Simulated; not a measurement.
## Density-of-states calculation, with input and output: LiAu₃Si₄

- system: LiAu₃Si₄ (16 atoms in the cell)
- method: DFT with r2SCAN, PAW plane waves, no spin polarisation

The structure is a cell in which some sites were substituted by a generator. Figures and captions count atoms from 1; the log counts them from 0 in places.

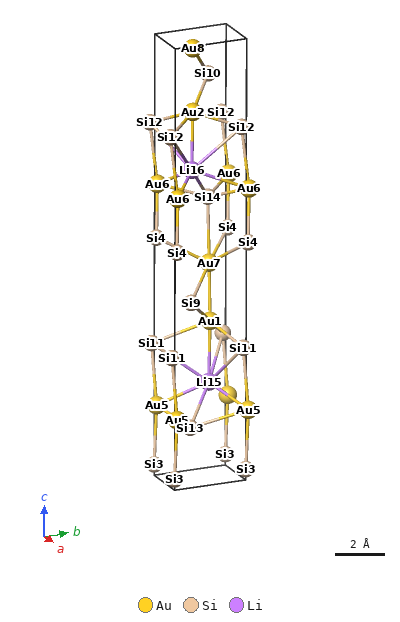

The structure (ball-and-stick view of the cell of the calculation, seen slightly off an axis; atoms are numbered from 1 in the order of the input).

**Input file**
```yaml
crystal:
  lattice:
    - [3.991919, 0.007823, 0.017229]
    - [-1.989185, 3.402727, -0.006933]
    - [0.079003, 0.008904, 18.308181]
  atoms:
    - { symbol: Au, position: [0.361746, 0.677545, 0.346328] }
    - { symbol: Au, position: [0.679754, 0.338616, 0.838579] }
    - { symbol: Si, position: [0.01536, 0.9967, 0.025129] }
    - { symbol: Si, position: [0.045876, 0.014658, 0.539609] }
    - { symbol: Au, position: [0.038949, 0.022492, 0.159673] }
    - { symbol: Au, position: [0.009463, 0.035458, 0.660008] }
    - { symbol: Au, position: [0.332394, 0.671993, 0.477443] }
    - { symbol: Au, position: [0.67476, 0.338215, 0.982694] }
    - { symbol: Si, position: [0.672335, 0.322897, 0.405915] }
    - { symbol: Si, position: [0.29525, 0.663234, 0.90513] }
    - { symbol: Si, position: [0.982709, 0.967755, 0.29967] }
    - { symbol: Si, position: [0.968706, 0.942553, 0.800357] }
    - { symbol: Si, position: [0.636887, 0.323372, 0.121675] }
    - { symbol: Si, position: [0.332851, 0.651785, 0.627374] }
    - { symbol: Li, position: [0.335275, 0.670701, 0.207363] }
    - { symbol: Li, position: [0.676754, 0.327507, 0.706955] }
kpoints:
  mp_grid: { grid: [5, 5, 1], shift: [0.5, 0.0, 0.0] }
magnetization:
  spin_polarized: false
scf:
  occupations: { method: fermi_dirac }
  lower_state_search: "off"
  max_iter: 200
hamiltonian:
  pseudopotentials: { kind: paw }
  xc: r2scan
basis:
  ecutwfc: 500
  fft_grid_basis: typed
output:
  forces: true
  stress: true
  eigenvalues: true
  populations: true
  elf: true
  write_potential: true
  volumetric_format: npy
  dos:
    e_range: [-12, 8]
    de: 0.05
    projected: { site_lists: { Au: [Au], Li: [Li], Si: [Si] } }
    method: { smearing: { sigma: 0.1, scheme: gaussian } }
checkpoint:
  read: saved_state
```

**What the program printed**
```
Engine: dft, x86_64-unknown-linux-gnu
Pseudopotentials: kind: paw
Pseudopotential: Au, paw, valence charge 19, recommended cutoff 500 eV (meta_gga), Au.paw
Pseudopotential: Si, paw, valence charge 4, recommended cutoff 500 eV (meta_gga), Si.paw
Pseudopotential: Li, paw, valence charge 3, recommended cutoff 500 eV (meta_gga), Li.paw
Functional definition: r2SCAN
  parameter k0 = 0.174
  parameter k1 = 0.065
  parameter a1 = 4.9479
  exchange = r2scan_x(k0 = k0, k1 = k1, a1 = a1)
  correlation = r2scan_c
Crystal: 16 atoms, lattice volume = 248.968 Å³
Basis set: ecut = 500 eV, 6323 PW (Γ), exchange–correlation on 120×120×540 points (64 copies of the dense FFT grid, shifted against one another)
Bands: 92, of which v1, the nominal top of the filled ones, is band 76 counted from 1 (75 counted from 0)
Symmetry: 1 space group operations
Space group: P1 (ITA 1), of the structure as read, at distance tolerance 6.3e-5 Å
k-points: 13 of 25 (time reversal used)
Non-local potential: Au, projectors of the file, l = 0: 3, l = 1: 2, l = 2: 2, l = 3: 1
Non-local potential: Si, projectors of the file, l = 0: 2, l = 1: 2, l = 2: 2
Non-local potential: Li, projectors of the file, l = 0: 3, l = 1: 2, l = 2: 1
PAW form: soft (Blöchl's): semilocal exchange-correlation on the pseudo side does not see the compensation charge
PAW frozen core: Au, regenerated for the run's functional (the file was generated under x = pbe(κ = 0.804, μ = 0.2195149727645171), c = pbe(β = 0.06672455060314922))
PAW frozen core: Si, regenerated for the run's functional (the file was generated under x = pbe(κ = 0.804, μ = 0.2195149727645171), c = pbe(β = 0.06672455060314922))
PAW one-centre angular grid: Au, 590 points (default); XC on 160 Gauss nodes
PAW one-centre angular grid: Si, 302 points (default); XC on 160 Gauss nodes
PAW one-centre angular grid: Li, 302 points (default); XC on 327 of its mesh's 2665 points in the sphere
Initial density: read from a saved state, or passed on in memory by an earlier SCF of this step, an earlier step, the calling program or the single point that the run made first
Initial wavefunctions: pseudopotential atomic-orbital guess
Functional: x = r2scan, c = r2scan; τ floored in thin density (d = 2e-4 eV/Å³)
iter 1 solved again at ethr=1.20e-6 eV; its pass at ethr=3.10e-3 eV (dr2=1.82e-3 eV) is discarded
SCF iter   1: F=-84500.187491 eV  HF=-84500.161736 eV  |F-HF|=2.58e-2  |Δ(HF+E_count)|=         —  Δρ=1.37e-3  dr2=1.78e-3  dr2_τ=6.06e-3  ethr=1.20e-6  ⟨swp⟩=3.0  Hψ=8203  notcnv=0
preconditioner: auto → Kerker (q_TF=auto, 2.513 Å⁻¹)  [metal: Δε(μ)=0.063 eV  Ē_g=9.602 eV  σ=0.100 eV  W_gap=0.15  n_scr=74 (ndim 8)  ℏωp=23.5 eV  f_vac=0.005  D(μ)=2.91/eV (n_scr^D=8)]
SCF iter   2: F=-84500.188872 eV  HF=-84500.187973 eV  |F-HF|=8.99e-4  |Δ(HF+E_count)|=   2.62e-2  Δρ=7.34e-4  dr2=6.38e-4  dr2_τ=2.23e-4  ethr=1.17e-6  ⟨swp⟩=2.0  Hψ=1970  notcnv=0
SCF iter   3: F=-84500.189190 eV  HF=-84500.189202 eV  |F-HF|=1.28e-5  |Δ(HF+E_count)|=   1.23e-3  Δρ=8.93e-5  dr2=5.56e-5  dr2_τ=6.13e-6  ethr=4.20e-7  ⟨swp⟩=2.0  Hψ=1901  notcnv=0
SCF iter   4: F=-84500.189611 eV  HF=-84500.189607 eV  |F-HF|=3.14e-6  |Δ(HF+E_count)|=   4.05e-4  Δρ=5.72e-5  dr2=8.94e-6  dr2_τ=1.07e-6  ethr=3.66e-8  ⟨swp⟩=2.6  Hψ=1867  notcnv=0
SCF iter   5: F=-84500.189615 eV  HF=-84500.189615 eV  |F-HF|=3.95e-7  |Δ(HF+E_count)|=   8.06e-6  Δρ=1.21e-5  dr2=1.03e-6  dr2_τ=7.48e-8  ethr=5.88e-9  ⟨swp⟩=2.0  Hψ=1847  notcnv=0
SCF iter   6: F=-84500.189615 eV  HF=-84500.189616 eV  |F-HF|=1.65e-7  |Δ(HF+E_count)|=   2.14e-7  Δρ=4.80e-6  dr2=2.29e-7  dr2_τ=1.03e-8  ethr=6.77e-10  ⟨swp⟩=2.6  Hψ=2039  notcnv=0
SCF iter   7: F=-84500.189616 eV  HF=-84500.189616 eV  |F-HF|=1.79e-8  |Δ(HF+E_count)|=   6.10e-9  Δρ=1.83e-6  dr2=3.40e-8  dr2_τ=1.17e-9  ethr=6.58e-11  ⟨swp⟩=10.9  Hψ=7928  notcnv=0
SCF 1 converged in 7 iterations: F = -84500.189616 eV  dr2 = 3.40e-8
  greatest PAW one-centre occupation: 1.003 electrons in one spin orbital (limit 2), on the Au atom at site 4 (counted from 0), in its partial waves of l = 0
SCF converged after 7 iterations
Free energy (F): -84500.189616 eV
Harris-Foulkes:  -84500.189616 eV  (|F-HF|=1.79e-8)
Internal energy: -84500.093166 eV  (E = F + TS)
E sigma→0 (E₀):  -84500.141391 eV
Entropy (-TS):   -0.096449 eV (-6.028 meV/atom)
Fermi energy:    14.057272 eV
--- Per-component energies (eV) ---
  E_band       = -2198.972154
  E_kinetic    = 4029.661993
  E_local      = -16548.233482  (includes V_loc(G=0)·N_el)
  E_nonlocal   = 552.134412
  E_hartree    = 7103.865645
  E_xc         = -1766.895711
  E_vxc        = -2312.932916  (∫ρ·V_xc dr)
  E_paw        = -62567.837871  (= ΣΔE_a)
  E_vpaw       = -2276.942230  (= ΣTr[D̂ρ^β])
  E_aug_tail   = 0.004024  (compensation charges beyond the density's cutoff)
  E_vtau       = 149.605808  (kinetic-family band-sum trace: ∫τ·v_τ [+ j·A + Jᵃ·Aᵃ] dr)
  E_ewald      = -15301.122771
  E_core_change = -1.669406  (= ΣΔE_core)
  E_smearing   = -0.096449  (= −TS)
  E_closure    = 0.000000  (closes the sum)
  Σ components = -84500.189616   (vs F -84500.189616, Δ=0.00e0)
--- Forces (eV/Å), atoms counted from 1 ---
  atom   1  Au    -1.00448835    -1.41230125    -3.84290385
  atom   2  Au    -0.93524651    -3.36187182     0.75975329
  atom   3  Si    -0.48567167     0.35482446     0.84546307
  atom   4  Si    -0.57196472    -0.30041265    -2.67789156
  atom   5  Au    -3.03718897    -1.76944903     0.86518705
  atom   6  Au     0.57446091    -3.24229718     3.28031822
  atom   7  Au     0.43315264    -0.20616078     5.42373573
  atom   8  Au     0.11713749    -0.44073425     0.90718370
  atom   9  Si     0.11034753     0.69443553     0.07377551
  atom  10  Si     1.00737913     0.22653216     0.03516041
  atom  11  Si     1.13544954     1.16576820    -1.88866751
  atom  12  Si     0.23687491     3.55905208    -2.48429203
  atom  13  Si     2.77916340     1.37343523    -0.89376389
  atom  14  Si    -0.03654706     2.87914897    -1.38670834
  atom  15  Li     0.25492122     0.19259068     0.59921932
  atom  16  Li    -0.57781245     0.28733686     0.38441903
  max |Σ_I F_I| component: 1.03e-4 eV/Å
--- Stress (GPa, compression-positive) ---
       14.900826       2.247402      -2.879886
        2.247403      21.377784      -1.858832
       -2.879884      -1.858834      21.972506
  P = ⅓ Tr σ = 19.4170 GPa (194.170 kbar)
--- Band table (eV; the first three rows and the last of 13) ---
  k-point 0: bands = ["-96.0497", "-95.9355", "-95.8775", "-95.8425", "-95.6427", "-95.5115", "-46.9874", "-46.8968", "-46.8611", "-46.8563", "-46.8054", "-46.7712", "-46.7467", "-46.7406", "-46.6935", "-46.6605", "-46.6118", "-46.5859", "-46.5398", "-46.4441", "-46.3587", "-46.3465", "-46.3161", "-46.2539", "-33.2040", "-33.1399", "0.5938", "0.7773", "1.4139", "1.8753", "3.4216", "3.8345", "4.9482", "5.1655", "5.5705", "5.6705", "5.7112", "5.8584", "5.9043", "6.0377", "6.1033", "6.1605", "6.2947", "6.5373", "6.5804", "6.6332", "6.6604", "6.7644", "6.7727", "6.9387", "7.0132", "7.0696", "7.1660", "7.2114", "7.4970", "7.5261", "7.7367", "7.8759", "8.1330", "8.2696", "8.5891", "8.6778", "9.3108", "9.7222", "12.0689", "12.5167", "13.0169", "13.1377", "13.4506", "13.7367", "14.0408", "14.4101", "14.7475", "14.9096", "15.1748", "15.4519", "15.6388", "16.0612", "16.2470", "16.3720", "16.6799", "16.8008", "17.1153", "17.3175", "17.6574", "17.8094", "17.9219", "17.9852", "18.3007", "18.5182", "18.6842", "18.8084"]
  k-point 1: bands = ["-96.0497", "-95.9355", "-95.8775", "-95.8425", "-95.6426", "-95.5115", "-46.9879", "-46.8978", "-46.8611", "-46.8577", "-46.8060", "-46.7715", "-46.7468", "-46.7418", "-46.6948", "-46.6609", "-46.6122", "-46.5866", "-46.5397", "-46.4442", "-46.3597", "-46.3476", "-46.3161", "-46.2546", "-33.2034", "-33.1392", "1.3879", "1.5647", "2.1216", "2.5547", "3.9358", "4.2247", "4.4400", "4.5260", "5.5278", "5.7871", "5.8323", "5.9507", "6.0159", "6.1082", "6.2346", "6.3461", "6.4234", "6.4996", "6.5964", "6.6307", "6.7322", "6.8322", "6.8952", "7.0319", "7.0995", "7.1200", "7.2324", "7.4063", "7.7132", "7.7593", "7.8621", "8.1686", "8.2062", "8.3660", "8.5677", "8.6597", "9.1631", "9.8988", "10.3218", "10.7146", "11.1723", "11.3179", "11.8641", "12.1251", "12.2944", "12.8331", "13.0390", "13.5571", "13.6444", "13.8147", "14.8137", "15.0128", "15.6132", "15.9031", "15.9606", "16.4315", "16.8714", "17.3986", "17.5953", "17.7409", "18.0733", "18.2021", "18.4398", "18.8682", "19.0167", "19.2343"]
  k-point 2: bands = ["-96.0497", "-95.9355", "-95.8775", "-95.8425", "-95.6426", "-95.5114", "-46.9882", "-46.8989", "-46.8611", "-46.8592", "-46.8062", "-46.7719", "-46.7469", "-46.7434", "-46.6957", "-46.6613", "-46.6131", "-46.5870", "-46.5397", "-46.4441", "-46.3612", "-46.3490", "-46.3161", "-46.2549", "-33.2027", "-33.1384", "2.7504", "2.8507", "3.2744", "3.5897", "3.8055", "4.0870", "4.1883", "4.3377", "5.2217", "5.4416", "5.7561", "5.9536", "6.0641", "6.0959", "6.2937", "6.3779", "6.5158", "6.6810", "6.7505", "6.9728", "7.0389", "7.1817", "7.3093", "7.3478", "7.3953", "7.5051", "7.5336", "7.7143", "7.7657", "7.8636", "7.9683", "8.0645", "8.1233", "8.2019", "8.3971", "8.5393", "8.6830", "8.8369", "8.9966", "9.5730", "9.8263", "10.1204", "10.3098", "10.6005", "11.0671", "11.5523", "11.8922", "12.1817", "12.6076", "12.7908", "13.6096", "14.2331", "14.8443", "15.2864", "15.6695", "16.0684", "16.9044", "17.1254", "17.2417", "17.4743", "18.1200", "18.2841", "18.4547", "18.8870", "19.1186", "19.4217"]
  k-point 12: bands = ["-96.0497", "-95.9355", "-95.8775", "-95.8425", "-95.6426", "-95.5114", "-46.9876", "-46.8976", "-46.8613", "-46.8576", "-46.8065", "-46.7736", "-46.7468", "-46.7427", "-46.6941", "-46.6626", "-46.6142", "-46.5868", "-46.5398", "-46.4440", "-46.3614", "-46.3489", "-46.3161", "-46.2547", "-33.2022", "-33.1384", "2.4614", "2.6107", "3.1658", "3.3837", "3.9368", "4.1647", "4.3080", "4.3714", "5.2152", "5.5128", "5.6976", "5.8524", "5.9789", "6.0393", "6.1176", "6.2193", "6.3738", "6.5760", "6.7037", "6.8604", "7.1310", "7.1916", "7.2849", "7.3376", "7.5265", "7.6145", "7.7767", "7.8168", "7.8608", "7.9319", "7.9821", "8.0986", "8.1872", "8.2770", "8.4135", "8.5773", "8.7148", "8.9071", "9.1762", "9.6520", "9.8969", "10.1373", "10.3547", "10.6462", "11.1367", "11.5731", "12.0242", "12.1658", "12.7921", "12.8449", "13.6800", "14.3559", "14.8680", "15.4491", "15.6858", "16.1360", "16.8965", "17.0605", "17.2621", "17.5298", "18.0182", "18.2692", "18.6108", "18.9520", "19.2362", "19.5484"]
--- Löwdin populations: 16 sites ---
  site symbol       q [e]
     0     Au     18.2849
     1     Au     18.3138
     2     Si      4.2572
     3     Si      4.2560
     4     Au     18.3972
     5     Au     18.3614
     6     Au     18.3280
     7     Au     18.2725
     8     Si      4.4112
     9     Si      4.4081
    10     Si      4.4930
    11     Si      4.4830
    12     Si      4.4778
    13     Si      4.4750
    14     Li      2.4468
    15     Li      2.4422
  spilling = 0.012447 (of n_electrons = 152.000000)
```

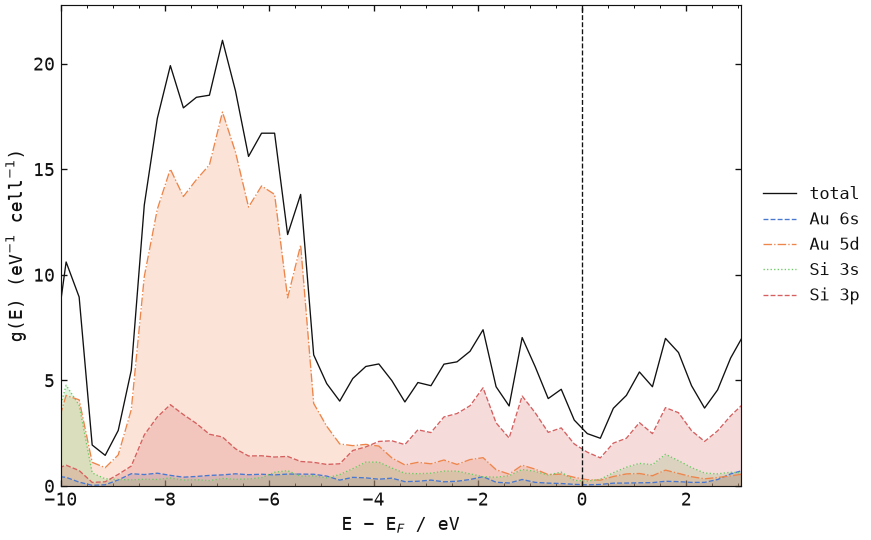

Density of states (projected on Löwdin-orthogonalised atomic shells), with energies from the Fermi level. There are states at the Fermi level: a metal at this level of theory.

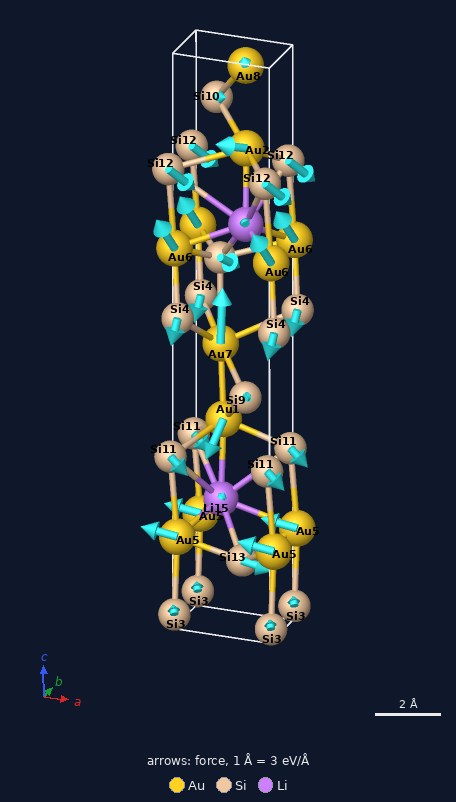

Forces on the atoms as teal arrows (ball-and-stick view of the cell of the calculation, seen slightly off an axis; atoms are numbered from 1 in the order of the input). The largest act on Au7 (5.44 eV/Å); Au6 (4.65 eV/Å); Si12 (4.35 eV/Å); Au1 (4.22 eV/Å), among others. The geometry is not a stationary point of this energy.

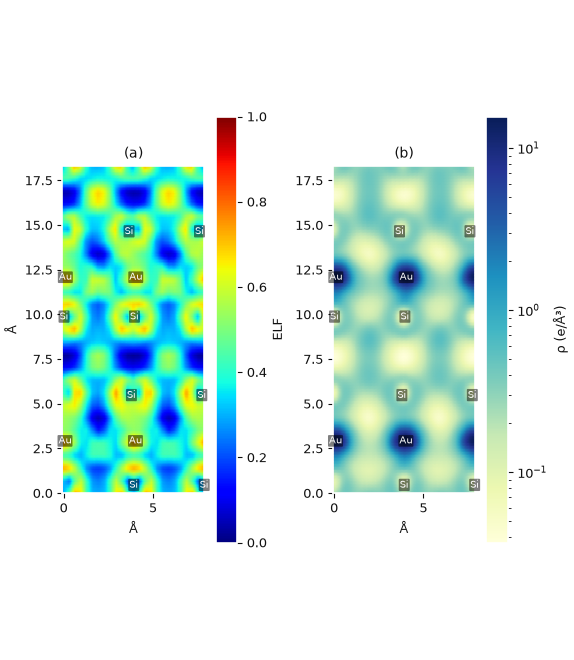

(a) electron localisation function; (b) valence pseudo-density on the plane of lattice vectors 2 and 3 of the input at fractional height 0.015 along vector 1, 2 × 1 cells, interpolated from points about 0.3 Å apart. The plane passes within 0.2 Å of Si and Au sites. The density in this plane falls to 0.037 e/Å³ at its lowest. The fields are smooth PAW fields, not the true ones close to the nuclei.

**Results in brief**

| quantity | value |
| --- | --- |
| outcome | converged |
| space group (tolerance 0.01 Å) | P1 (1) |
| electrons treated | 152 |
| free energy | −84500.1896 eV |
| Fermi energy | 14.057 eV |
| pressure | 19.42 GPa |
| electronic character | metal |
| largest force (length of the vector) | 5.445 eV/Å |
| hardware | 2 threads of an x86-64 CPU, shared host |
| wall time | 26 s (CPU time 55 s) |
| peak memory | 1.2 GiB |

**Remarks**

Spin–orbit coupling is left out, which matters for Au. The cell is under a pressure of 19.4 GPa at this level, so it is not at its equilibrium volume.
